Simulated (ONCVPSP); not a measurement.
## Ce: pseudopotential generation (part 1 of 2)

Cerium (Ce, Z = 58), core [Kr] 4d10, reference valence 4f1 5s2 5p6 5d1 6s1.5 6p0.5, valence charge 12. Computed at this level: ONCV potential, PBE, fully relativistic, made with ONCVPSP 4.0.1.

## The program's output (extracts)
```
ONCVPSP  (Optimized Norm-Conservinng Vanderbilt PSeudopotential)
relativistic version 4.0.1

#   n    l    f        energy (Ha)
    1    0    2.00    -1.4786674D+03
    2    0    2.00    -2.3667288D+02
    2    1    6.00    -2.0702939D+02    -2.2344179D+02
    3    0    2.00    -5.0980904D+01
    3    1    6.00    -4.2155658D+01    -4.5381018D+01
    3    2   10.00    -3.1678359D+01    -3.2370905D+01
    4    0    2.00    -1.0333107D+01
    4    1    6.00    -7.5609069D+00    -8.2535700D+00
    4    2   10.00    -4.0269504D+00    -4.1483072D+00
    4    3    1.00    -2.1339365D-01    -2.2560055D-01
    5    0    2.00    -1.5109507D+00
    5    1    6.00    -8.4342565D-01    -9.4441704D-01
    5    2    1.00    -1.2615768D-01    -1.3381385D-01
    6    0    1.50    -1.4948842D-01
    6    1    0.50    -5.7424347D-02    -6.4317993D-02

Reference configufation results
  iterations    27
  all-electron total energy (Ha)   -8.86513893D+03

Begin loop to  construct optimized pseudo wave functions
and semi-local pseudopoentials for all angular momenta

Calculating optimized projector #   1

 for l=   0

    Fraction of norm inside rc  0.964922
    Optimizing pswf for qcut=   4.50 a_B^-1,  ecut=  10.11 Ha
    Residual kinetic energy error=  1.67D-04 Ha

    Energy error per electron        Cutoff
         Ha          eV             Ha
         0.01000     0.27211        6.34
         0.00100     0.02721        8.52
         0.00010     0.00272       13.27
         0.00001     0.00027       25.51

Calculating optimized projector #   2

 for l=   0

    Fraction of norm inside rc  0.083635
    Optimizing pswf for qcut=   4.50 a_B^-1,  ecut=  10.11 Ha
    Residual kinetic energy error=  9.42D-05 Ha

    Energy error per electron        Cutoff
         Ha          eV             Ha
         0.01000     0.27211        4.54
         0.00100     0.02721        7.87
         0.00010     0.00272       10.05
         0.00001     0.00027       24.82

Calculating optimized projector #   1

 for l=   1

    Fraction of norm inside rc  0.986249
    Optimizing pswf for qcut=   5.00 a_B^-1,  ecut=  12.48 Ha
    Residual kinetic energy error=  3.31D-10 Ha

    Energy error per electron        Cutoff
         Ha          eV             Ha
         0.01000     0.27211        4.01
         0.00100     0.02721        5.36
         0.00010     0.00272        6.54
         0.00001     0.00027        7.54

Calculating optimized projector #   2

 for l=   1

    Fraction of norm inside rc  0.097124
    Optimizing pswf for qcut=   5.00 a_B^-1,  ecut=  12.48 Ha
    Residual kinetic energy error=  9.70D-10 Ha

    Energy error per electron        Cutoff
         Ha          eV             Ha
         0.01000     0.27211        2.63
         0.00100     0.02721        4.15
         0.00010     0.00272        5.36
         0.00001     0.00027        6.42

Calculating optimized projector #   1

 for l=   1

    Fraction of norm inside rc  0.990988
    Optimizing pswf for qcut=   5.00 a_B^-1,  ecut=  12.48 Ha
    Residual kinetic energy error=  1.82D-09 Ha

    Energy error per electron        Cutoff
         Ha          eV             Ha
         0.01000     0.27211        4.36
         0.00100     0.02721        5.72
         0.00010     0.00272        6.86
         0.00001     0.00027        7.94

Calculating optimized projector #   2

 for l=   1

    Fraction of norm inside rc  0.121507
    Optimizing pswf for qcut=   5.00 a_B^-1,  ecut=  12.48 Ha
    Residual kinetic energy error=  9.25D-10 Ha

    Energy error per electron        Cutoff
         Ha          eV             Ha
         0.01000     0.27211        3.00
         0.00100     0.02721        4.62
         0.00010     0.00272        5.96
         0.00001     0.00027        6.99

Calculating optimized projector #   1

 for l=   2

    Fraction of norm inside rc  0.544304
    Optimizing pswf for qcut=   3.00 a_B^-1,  ecut=   4.49 Ha
    Residual kinetic energy error=  4.90D-03 Ha

    Energy error per electron        Cutoff
         Ha          eV             Ha
         0.01000     0.27211        3.97
         0.00100     0.02721        8.90
         0.00010     0.00272       26.97
         0.00001     0.00027       31.36

Calculating optimized projector #   1

 for l=   2

    Fraction of norm inside rc  0.565148
    Optimizing pswf for qcut=   3.00 a_B^-1,  ecut=   4.49 Ha
    Residual kinetic energy error=  5.79D-03 Ha

    Energy error per electron        Cutoff
         Ha          eV             Ha
         0.01000     0.27211        4.08
         0.00100     0.02721        9.66
         0.00010     0.00272       27.59
         0.00001     0.00027       31.73

   Wellstate for l =  3  n =  5 kap= -4
     eigenvalue =   0.1866
     asymptotic potential =   0.6866
     half-point radius = 11.0797

Calculating optimized projector #   1

 for l=   3

    Fraction of norm inside rc  0.866845
    Optimizing pswf for qcut=   9.50 a_B^-1,  ecut=  45.11 Ha
    Residual kinetic energy error=  3.05D-05 Ha

    Energy error per electron        Cutoff
         Ha          eV             Ha
         0.01000     0.27211       34.44
         0.00100     0.02721       39.16
         0.00010     0.00272       43.12
         0.00001     0.00027       76.24

Calculating optimized projector #   2

 for l=   3

    Fraction of norm inside rc  0.014181
    Optimizing pswf for qcut=   9.50 a_B^-1,  ecut=  45.11 Ha
    Residual kinetic energy error=  1.89D-06 Ha

    Energy error per electron        Cutoff
         Ha          eV             Ha
         0.01000     0.27211       24.05
         0.00100     0.02721       32.20
         0.00010     0.00272       37.90
         0.00001     0.00027       42.30

   Wellstate for l =  3  n =  5 kap=  3
     eigenvalue =   0.1744

Calculating optimized projector #   1

 for l=   3

    Fraction of norm inside rc  0.871657
    Optimizing pswf for qcut=   9.50 a_B^-1,  ecut=  45.11 Ha
    Residual kinetic energy error=  3.13D-05 Ha

    Energy error per electron        Cutoff
         Ha          eV             Ha
         0.01000     0.27211       34.49
         0.00100     0.02721       39.20
         0.00010     0.00272       43.17
         0.00001     0.00027       78.31

Calculating optimized projector #   2

 for l=   3

    Fraction of norm inside rc  0.013460
    Optimizing pswf for qcut=   9.50 a_B^-1,  ecut=  45.11 Ha
    Residual kinetic energy error=  1.91D-06 Ha

    Energy error per electron        Cutoff
         Ha          eV             Ha
         0.01000     0.27211       23.96
         0.00100     0.02721       32.17
         0.00010     0.00272       37.88
         0.00001     0.00027       42.30

Construct Vanderbilt / Kleinmman-Bylander projectors

B matrix Hermiticity error, ll=  0  kap= -1
   1   2    9.3646D-05

  Orthonormal projector coefficients  4.2889E+00  8.2715E-01

B matrix Hermiticity error, ll=  1  kap= -2
   1   2    3.1459D-05

  Orthonormal projector coefficients  1.7548E+00  3.8033E-01

B matrix Hermiticity error, ll=  1  kap=  1
   1   2    3.8543D-05

  Orthonormal projector coefficients  1.6331E+00  3.8854E-01

B matrix Hermiticity error, ll=  3  kap= -4
   1   2    2.1746D-05

  Orthonormal projector coefficients -1.2526E+01 -4.0073E+00

B matrix Hermiticity error, ll=  3  kap=  3
   1   2    2.2106D-05

  Orthonormal projector coefficients -1.2562E+01 -4.0325E+00

 Orthonormal scalar projector coefficients, l =  1
  1.7106E+00  3.8413E-01  2.4063E-03  1.3185E-04

 Orthonormal spin-orbit projector coefficients, l =  1
  1.4257E-01 -9.2621E-02  2.8015E-02 -2.2544E-03

 Orthonormal scalar projector coefficients, l =  2
  1.7304E+00  8.0953E-04

 Orthonormal spin-orbit projector coefficients, l =  2
 -6.0348E-02  1.5475E-02

 Orthonormal scalar projector coefficients, l =  3
 -1.2541E+01 -4.0181E+00 -1.1386E-06 -3.6207E-07

 Orthonormal spin-orbit projector coefficients, l =  3
  1.1239E-02  6.5741E-03 -2.0350E-04 -1.5352E-04

Model core correction analysis
  based on d2Exc/dn_idn_j

d2excae - all-electron derivatives

   -1.731257D-02   -1.177270D-02   -8.918148D-03   -3.587814D-03
   -1.410284D-03   -6.132715D-04
   -1.177254D-02   -2.093846D-02   -1.785461D-02   -7.134328D-03
   -1.488130D-03   -7.846894D-04
   -8.918053D-03   -1.785467D-02   -1.741081D-02   -9.755315D-03
   -2.276071D-03   -8.595406D-04
   -3.587730D-03   -7.134264D-03   -9.755205D-03   -1.399453D-02
   -1.132879D-02   -6.268525D-03
   -1.410161D-03   -1.487961D-03   -2.275662D-03   -1.132715D-02
   -2.023924D-02   -1.634104D-02
   -6.131753D-04   -7.846675D-04   -8.593755D-04   -6.265034D-03
   -1.633607D-02   -2.066013D-02

d2excps - pseudofunction derivatives with no core correction

   -6.506250D-02   -3.320979D-02   -2.441451D-02   -5.732972D-03
   -3.494277D-03   -1.671068D-03
   -3.321529D-02   -3.107438D-02   -2.548038D-02   -9.826860D-03
   -2.317823D-03   -1.136542D-03
   -2.442071D-02   -2.548088D-02   -2.401620D-02   -1.323900D-02
   -3.129018D-03   -1.131245D-03
   -5.733920D-03   -9.826565D-03   -1.323866D-02   -1.877121D-02
   -1.373433D-02   -7.374982D-03
   -3.494633D-03   -2.317327D-03   -3.128075D-03   -1.373132D-02
   -2.423507D-02   -1.943821D-02
   -1.671271D-03   -1.136525D-03   -1.130852D-03   -7.368259D-03
   -1.943115D-02   -2.447419D-02

rms 2nd derivative error    1.066039E-02

amplitude prefactor, scale prefactor
    7.9552    1.1946

d2excps - pseudofunction derivatives with core correction

   -3.459633D-02   -2.081103D-02   -1.622901D-02   -4.955295D-03
   -2.256122D-03   -1.073627D-03
   -2.081144D-02   -2.395593D-02   -2.173614D-02   -9.654730D-03
   -1.560984D-03   -8.435417D-04
   -1.622926D-02   -2.173617D-02   -2.178072D-02   -1.320498D-02
   -2.726182D-03   -9.495810D-04
   -4.955065D-03   -9.654422D-03   -1.320467D-02   -1.888393D-02
   -1.369410D-02   -7.359454D-03
   -2.255943D-03   -1.560493D-03   -2.725223D-03   -1.369109D-02
   -2.415588D-02   -1.940843D-02
   -1.073458D-03   -8.434727D-04   -9.491768D-04   -7.352732D-03
   -1.940136D-02   -2.446067D-02

rms 2nd derivative error    4.582406E-03

Pseudoatom total energy  -39.198100

Diagnostic tests using Vanderbilt-Kleinman-Bylander pseudopotentials
  relativistic with J = L +/- 1/2 projectors

   l  kap   rcore       rmatch      e in        delta e    norm test   slope test

   0  -1   2.5520513   2.6295371  -1.5109507   0.0000006   1.0001042   1.0000972
   0  -1   2.5520513   2.6295371  -0.1494884   0.0000009   1.0000191   1.0000154

   1  -2   3.5041476   3.6105411  -0.8434256   0.0000001   1.0000748   1.0000705
   1   1   3.5041476   3.6105411  -0.9444170   0.0000002   1.0000794   1.0000727
   1  -2   3.5041476   3.6105411  -0.0574243   0.0000002   1.0000094   1.0000048
   1   1   3.5041476   3.6105411  -0.0643180   0.0000007   1.0000115   1.0000078

   2  -3   2.8083879   2.8936567  -0.1261577  -0.0000007   0.9999996   1.0000090
   2   2   2.8083879   2.8936567  -0.1338138   0.0000009   1.0000014   0.9999932

   3  -4   1.7507197   1.8038754  -0.2133937  -0.0000028   1.0001793   1.0002044
   3   3   1.7507197   1.8038754  -0.2256005   0.0000045   1.0002009   1.0001666
   3  -4   1.7507197   1.8038754   0.1866064   0.0000001   1.0002731   1.0002731
   3   3   1.7507197   1.8038754   0.1863281   0.0000005   1.0002745   1.0002745

Diagnostic tests using Vanderbilt-Kleinman-Bylander pseudopotentials
  relativistic with scalar and spin-orbit non-local projectors

   l  kap   rcore       rmatch      e in        delta e    norm test   slope test

   0  -1   2.5520513   2.6295371  -1.5109507   0.0000006   1.0001042   1.0000972
   0  -1   2.5520513   2.6295371  -0.1494884   0.0000009   1.0000191   1.0000154

   1  -2   3.5041476   3.6105411  -0.8434256  -0.0000048   1.0000614   1.0000533
   1   1   3.5041476   3.6105411  -0.9444170  -0.0000036   1.0000648   1.0000556
   1  -2   3.5041476   3.6105411  -0.0574243  -0.0000006   0.9999985   1.0000194
   1   1   3.5041476   3.6105411  -0.0643180  -0.0000007   0.9999973   1.0000363

   2  -3   2.8083879   2.8936567  -0.1261577  -0.0001178   1.0000314   0.9988228
   2   2   2.8083879   2.8936567  -0.1338138  -0.0001239   1.0000531   0.9988924

   3  -4   1.7507197   1.8038754  -0.2133937  -0.0000027   1.0001794   1.0002046
   3   3   1.7507197   1.8038754  -0.2256005   0.0000046   1.0002009   1.0001668
   3  -4   1.7507197   1.8038754   0.1866064   0.0000002   1.0002732   1.0002732
   3   3   1.7507197   1.8038754   0.1863281   0.0000005   1.0002746   1.0002746

Ghost test for J = L + 1/2

 Testing for bound ghosts
   n   l    E NL Schr. Eq   E Basis Diag.   E Cutoff

   1   0       -1.510950       -1.510949     40.68
   2   0       -0.149488       -0.135401     40.68

   2   1       -0.843426       -0.843377     12.87
   3   1       -0.057424       -0.049674     12.87

   3   2       -0.126158       -0.124710     32.69

   4   3       -0.213396       -0.212705    126.97

 Testing for highly-localized positive-energy ghosts
       l    <radius>/rc     E Basis Diag.   E Cutoff

       0        0.997097        4.667385     40.68  WARNING - GHOST(+)

Ghost test for J = L - 1/2

 Testing for bound ghosts
   n   l    E NL Schr. Eq   E Basis Diag.   E Cutoff

   1   0       -1.510950       -1.510949     40.68
   2   0       -0.149488       -0.135401     40.68

   2   1       -0.944417       -0.944355     12.87
   3   1       -0.064317       -0.058145     12.87

   3   2       -0.133813       -0.132578     32.69

   4   3       -0.225596       -0.224970    126.97

 Testing for highly-localized positive-energy ghosts
       l    <radius>/rc     E Basis Diag.   E Cutoff

       0        0.997097        4.667385     40.68  WARNING - GHOST(+)

Test configuration 0

   n   l kap    f        eae           eps        diff
   1   0  -1  2.0000-1478.66739114
   2   0  -1  2.0000 -236.67288000
   2   1  -2  4.0000 -207.02939375
   2   1   1  2.0000 -223.44178689
   3   0  -1  2.0000  -50.98090352
   3   1  -2  4.0000  -42.15565790
   3   1   1  2.0000  -45.38101832
   3   2  -3  6.0000  -31.67835875
   3   2   2  4.0000  -32.37090486
   4   0  -1  2.0000  -10.33310739
   4   1  -2  4.0000   -7.56090695
   4   1   1  2.0000   -8.25356996
   4   2  -3  6.0000   -4.02695042
   4   2   2  4.0000   -4.14830717
   4   3  -4  0.5714   -0.21339365   -0.21339647   -2.82E-06
   4   3   3  0.4286   -0.22560055   -0.22559606    4.49E-06
   5   0  -1  2.0000   -1.51095074   -1.51095010    6.42E-07
   5   1  -2  4.0000   -0.84342565   -0.84342559    5.90E-08
   5   1   1  2.0000   -0.94441704   -0.94441685    1.83E-07
   5   2  -3  0.6000   -0.12615768   -0.12615840   -7.28E-07
   5   2   2  0.4000   -0.13381385   -0.13381292    9.28E-07
   6   0  -1  1.5000   -0.14948842   -0.14948755    8.71E-07
   6   1  -2  0.3333   -0.05742435   -0.05742414    2.08E-07
   6   1   1  0.1667   -0.06431799   -0.06431734    6.51E-07

    Total energies and differences
      AE_ref= -8.86513893E+03  AE_tst= -8.86513893E+03  dif=  0.00E+00
      PS_ref= -3.91980999E+01  PS_tst= -3.91980999E+01  dif=  3.79E-12
      PSP excitation error= -3.79E-12

Test configuration 1

   n   l kap    f        eae           eps        diff
   1   0  -1  2.0000-1478.64600023
   2   0  -1  2.0000 -236.65167498
   2   1  -2  4.0000 -207.00819758
   2   1   1  2.0000 -223.42058714
   3   0  -1  2.0000  -50.95968330
   3   1  -2  4.0000  -42.13443950
   3   1   1  2.0000  -45.35979869
   3   2  -3  6.0000  -31.65714371
   3   2   2  4.0000  -32.34969003
   4   0  -1  2.0000  -10.31187825
   4   1  -2  4.0000   -7.53968931
   4   1   1  2.0000   -8.23234803
   4   2  -3  6.0000   -4.00575959
   4   2   2  4.0000   -4.12711415
   4   3  -4  0.5714   -0.19238257   -0.19223872    1.44E-04
   4   3   3  0.4286   -0.20457595   -0.20442244    1.54E-04
   5   0  -1  2.0000   -1.48976404   -1.48967414    8.99E-05
   5   1  -2  4.0000   -0.82255991   -0.82257874   -1.88E-05
   5   1   1  2.0000   -0.92342679   -0.92342029    6.50E-06
   5   2  -3  0.6000   -0.10941039   -0.10943050   -2.01E-05
   5   2   2  0.4000   -0.11682732   -0.11684412   -1.68E-05
   6   0  -1  2.0000   -0.13761068   -0.13760403    6.65E-06
   6   1  -2  0.0000   -0.04761581   -0.04761581    0.00E+00
   6   1   1  0.0000   -0.05423062   -0.05423062    0.00E+00

    Total energies and differences
      AE_ref= -8.86513893E+03  AE_tst= -8.86518331E+03  dif= -4.44E-02
      PS_ref= -3.91980999E+01  PS_tst= -3.92424735E+01  dif= -4.44E-02
      PSP excitation error= -2.02E-06

Test configuration 2

   n   l kap    f        eae           eps        diff
   1   0  -1  2.0000-1478.86499119
   2   0  -1  2.0000 -236.86966700
   2   1  -2  4.0000 -207.22622922
   2   1   1  2.0000 -223.63866066
   3   0  -1  2.0000  -51.17749701
   3   1  -2  4.0000  -42.35225348
   3   1   1  2.0000  -45.57762534
   3   2  -3  6.0000  -31.87494193
   3   2   2  4.0000  -32.56749083
   4   0  -1  2.0000  -10.52954980
   4   1  -2  4.0000   -7.75732211
   4   1   1  2.0000   -8.44999894
   4   2  -3  6.0000   -4.22328267
   4   2   2  4.0000   -4.34464796
   4   3  -4  0.5714   -0.40919996   -0.40981341   -6.13E-04
   4   3   3  0.4286   -0.42143726   -0.42205033   -6.13E-04
   5   0  -1  2.0000   -1.70663417   -1.70708430   -4.50E-04
   5   1  -2  4.0000   -1.03879359   -1.03899787   -2.04E-04
   5   1   1  2.0000   -1.13992360   -1.14018341   -2.60E-04
   5   2  -3  0.6000   -0.31115134   -0.31112029    3.10E-05
   5   2   2  0.4000   -0.31960834   -0.31958068    2.77E-05
   6   0  -1  1.0000   -0.31193184   -0.31195870   -2.69E-05
   6   1  -2  0.0000   -0.19737682   -0.19737682    0.00E+00
   6   1   1  0.0000   -0.20801747   -0.20801747    0.00E+00

    Total energies and differences
      AE_ref= -8.86513893E+03  AE_tst= -8.86496022E+03  dif=  1.79E-01
      PS_ref= -3.91980999E+01  PS_tst= -3.90193811E+01  dif=  1.79E-01
      PSP excitation error= -6.29E-06

Test configuration 3

   n   l kap    f        eae           eps        diff
   1   0  -1  2.0000-1479.12244531
   2   0  -1  2.0000 -237.12570909
   2   1  -2  4.0000 -207.48232521
   2   1   1  2.0000 -223.89481704
   3   0  -1  2.0000  -51.43308907
   3   1  -2  4.0000  -42.60784345
   3   1   1  2.0000  -45.83324461
   3   2  -3  6.0000  -32.13054416
   3   2   2  4.0000  -32.82310074
   4   0  -1  2.0000  -10.78470483
   4   1  -2  4.0000   -8.01239423
   4   1   1  2.0000   -8.70511273
   4   2  -3  6.0000   -4.47815943
   4   2   2  4.0000   -4.59954593
   4   3  -4  0.5714   -0.66238564   -0.66395421   -1.57E-03
   4   3   3  0.4286   -0.67470679   -0.67628498   -1.58E-03
   5   0  -1  2.0000   -1.95928500   -1.96049050   -1.21E-03
   5   1  -2  4.0000   -1.28902383   -1.28950093   -4.77E-04
   5   1   1  2.0000   -1.39100069   -1.39161848   -6.18E-04
   5   2  -3  0.6000   -0.54172836   -0.54159244    1.36E-04
   5   2   2  0.4000   -0.55132049   -0.55119329    1.27E-04
   6   0  -1  0.0000   -0.50554209   -0.50554209    0.00E+00
   6   1  -2  0.0000   -0.36576698   -0.36576698    0.00E+00
   6   1   1  0.0000   -0.38084686   -0.38084686    0.00E+00

    Total energies and differences
      AE_ref= -8.86513893E+03  AE_tst= -8.86455306E+03  dif=  5.86E-01
      PS_ref= -3.91980999E+01  PS_tst= -3.86121528E+01  dif=  5.86E-01
      PSP excitation error= -7.91E-05

Test configuration 4

psatom_r: WARNING lschvkbb convergence error n,l,kap,iter=   3   1  -2


ea(ii),et,emin,emax -5.742414E-02 -6.316655E-02 -6.316655E-02 -6.316655E-02
run_config_r: WARNING for fully non-local PS atom,
 WARNING no output for configuration 5
```

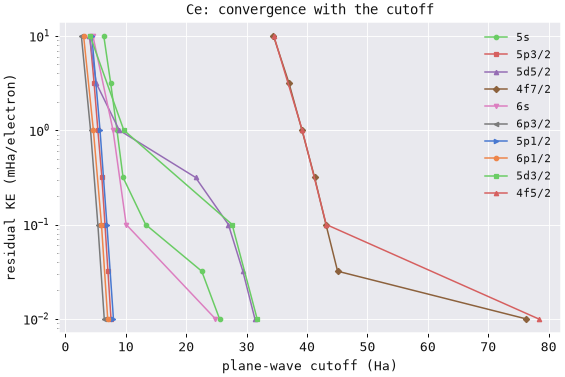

**Figure 1.** Residual kinetic energy of the pseudo-waves (the first of each channel, and further valence shells) beyond the plane-wave cutoff, as the generator prints it.

- Cutoffs for 1 mHa per electron: 4f5/2: 39 Ha; 4f7/2: 39 Ha; 5d3/2: 9.7 Ha; 5d5/2: 8.9 Ha; 5s: 8.5 Ha; 6s: 7.9 Ha; 5p1/2: 5.7 Ha; 5p3/2: 5.4 Ha; 6p1/2: 4.6 Ha; 6p3/2: 4.2 Ha.
- Cutoffs for the occupied states: 39 Ha for 1 mHa and 43 Ha for 0.1 mHa per electron. The first is set by 4f5/2.

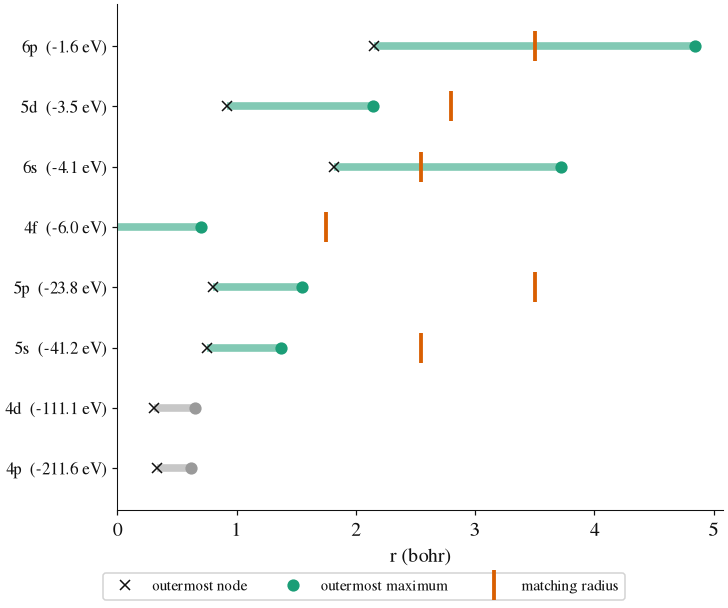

**Figure 2.** Outer shells of the all-electron reference atom: each bar runs from the outermost node (or the nucleus) to the outermost maximum of u(r); the tick is the radius chosen for the pseudo-wave. Shells without a tick have no pseudo-wave of their own. Levels, nodes and maxima are from ld1.x, scalar-relativistic.

- Radii against the shells: 5s: 2.55 bohr, outside the maximum; 5p: 3.50 bohr, outside the maximum; 4f: 1.75 bohr, outside the maximum; 6s: 2.55 bohr, between node and maximum; 5d: 2.80 bohr, outside the maximum; 6p: 3.50 bohr, between node and maximum.

(Continued in part 2.) Outcome of the run: generated.

Run time: the ONCVPSP run behind this took 8.1 s of wall time on one thread (processor not recorded).
